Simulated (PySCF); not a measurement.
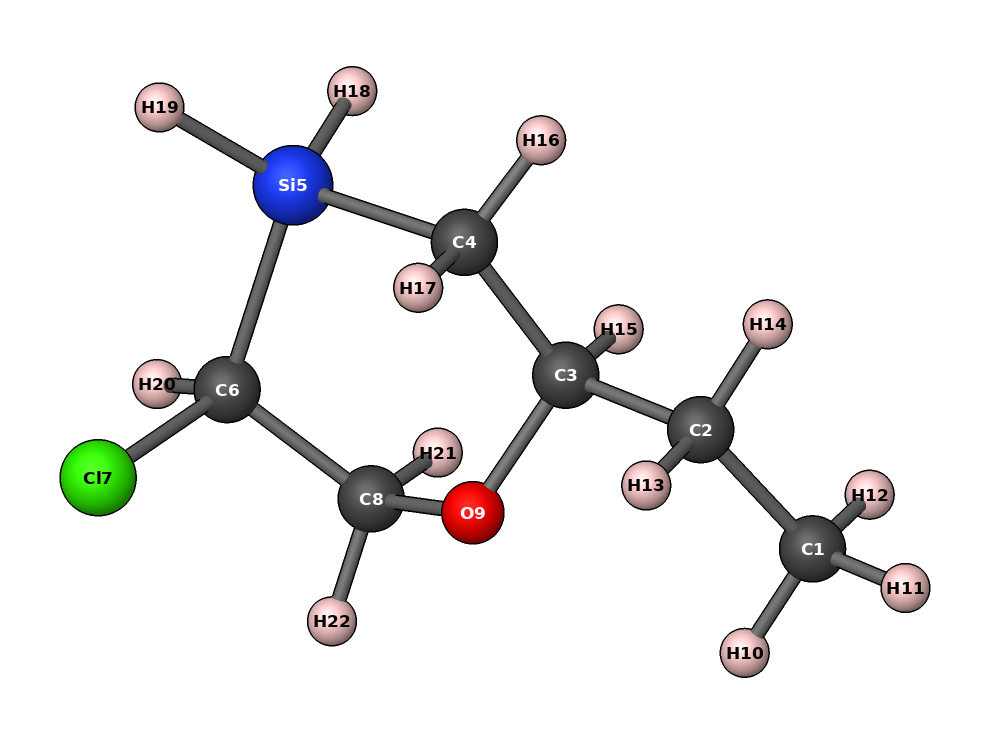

The questions are on isotropic NMR shieldings of the H atoms. The computed structure is the end point of a GFN2-xTB optimisation. No frequency run is at hand to confirm it as a minimum. Level of theory: GIAO PBE0/pcSseg-1 NMR shielding, non-relativistic, gas phase (PySCF 2.14.0).

Give the isotropic NMR shieldings of the H atoms atom by atom.

```
atom  σ (ppm)
 H10    30.07
 H11    30.69
 H12    31.02
 H13    30.04
 H14    30.43
 H15    28.78
 H16    31.19
 H17    30.45
 H18    27.19
 H19    27.45
 H20    28.54
 H21    27.87
 H22    27.17
```

The geometry is semi-empirical. Around Si such bond lengths and angles can be off by a tenth of an ångström or more and by several degrees, and values that hang on the shape move with them.

Time and hardware: the PBE0/pcSseg-1 NMR shielding run behind this (22 atoms in its input) took 61 s of wall time on one thread of Arm Neoverse V2, with a peak memory of 1.1 GiB. The host was shared, so the time is rough.
